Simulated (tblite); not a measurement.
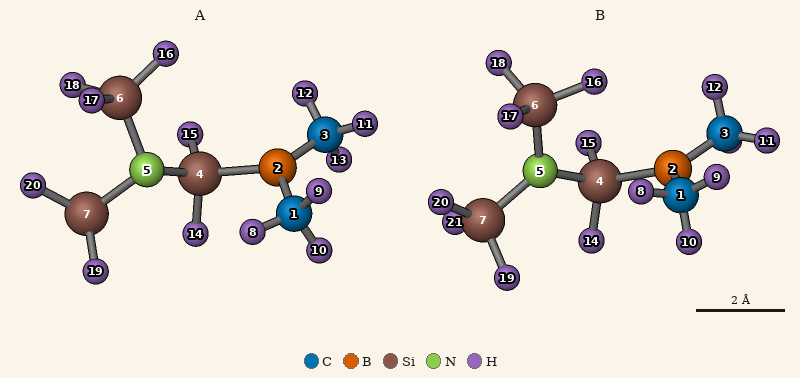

Two geometries of C2H14BNSi3, drawn at one scale. One is the start of a relaxation, the other its converged end. Style: ball-and-stick. Shown at a tilt.

Method: GFN2-xTB geometry optimisation, gas phase (tblite 0.8.0). 

### Which geometry has the lower energy?

Structure B is the relaxed one. The energy falls by 19.4 kcal/mol in 137 geometry steps. The largest move after the best rigid fit is that of H8, 1.02 Å. By element the largest moves are H 1.02 Å, N 0.59 Å, C 0.55 Å, Si 0.42 Å, B 0.19 Å. Some distances before and after: N5–Si6 1.787 → 1.735 Å, N5–Si7 1.785 → 1.738 Å, C1–H8 1.124 → 1.090 Å, C3–H12 1.126 → 1.092 Å. Bond angles that change, for instance: Si6–N5–Si7 107.7° → 121.2°, Si4–N5–Si7 107.4° → 119.4°, B2–Si4–H14 105.8° → 115.4°. Among other motions, groups turn about B2–C3 by about 45°, C1–B2 by about 35°. Cost: 1.4 s on 1 thread of Arm Neoverse V1, on a shared host.
